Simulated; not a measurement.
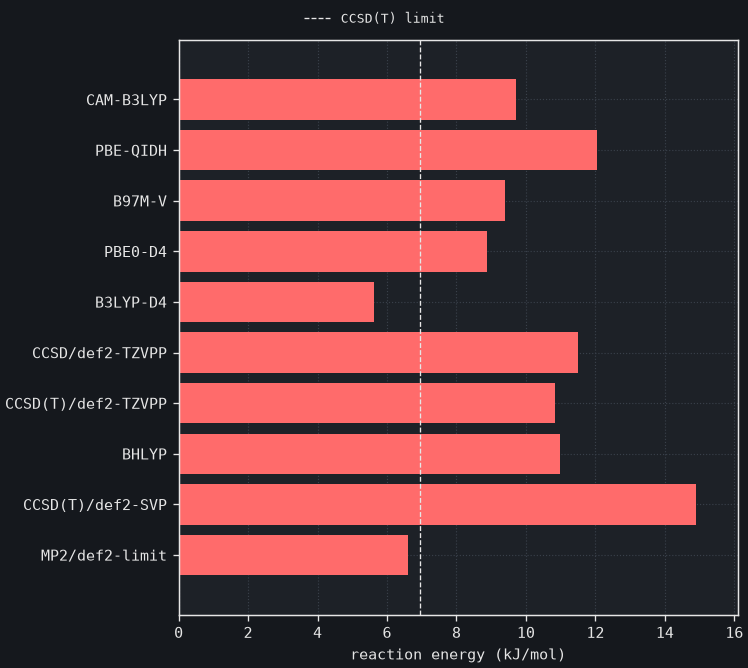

Electronic reaction energy of CdSiH₃OF ([F][Cd][O][SiH3]) + GeHOF ([OH][Ge][F]) [singlet] → GeSiH₃OF ([F][Ge][O][SiH3]) [singlet] + CdHOF ([OH][Cd][F]) (SMILES in brackets) at several levels (functionals in def2-TZVPP unless a basis is named), isolated molecules at PBE0-D4 triple-zeta geometries, minima by their frequencies, no zero-point or thermal terms. The line is frozen-core CCSD(T) at the basis limit (MP2 extrapolated from triple and quadruple zeta, plus CCSD(T) less MP2 in a smaller set). PBE-QIDH holds a correlation term that converges slowly with the basis, so part of the distance to the limit is basis error. No dispersion term is added to CAM-B3LYP, PBE-QIDH and BHLYP. The distance of CCSD/def2-TZVPP, CCSD(T)/def2-TZVPP and CCSD(T)/def2-SVP to the limit includes basis error. Core potentials past Kr.

Question: What do zero-point energy and temperature add?

Answer: Zero-point change −1.5 kJ/mol; at 298.15 K and 1 bar the CCSD(T) limit plus thermal terms gives an enthalpy of reaction of 6.5 and a free energy of 7.5 kJ/mol (harmonic PBE0-D4 modes, ideal gas).

Question: Give the values.

Answer:
```csv
level,kJ/mol,less CCSD(T) limit
CAM-B3LYP,9.7,2.8
PBE-QIDH,12.1,5.1
B97M-V,9.4,2.4
PBE0-D4,8.9,1.9
B3LYP-D4,5.6,−1.3
CCSD/def2-TZVPP,11.5,4.5
CCSD(T)/def2-TZVPP,10.8,3.9
BHLYP,11.0,4.0
CCSD(T)/def2-SVP,14.9,7.9
MP2/def2-limit,6.6,−0.3
CCSD(T) limit,7.0,0.0
```

Known limits of this run: no scalar relativity up to krypton; outer-core shells are correlated without core-valence functions, which makes the correlated values less sure; one conformer of each flexible molecule.
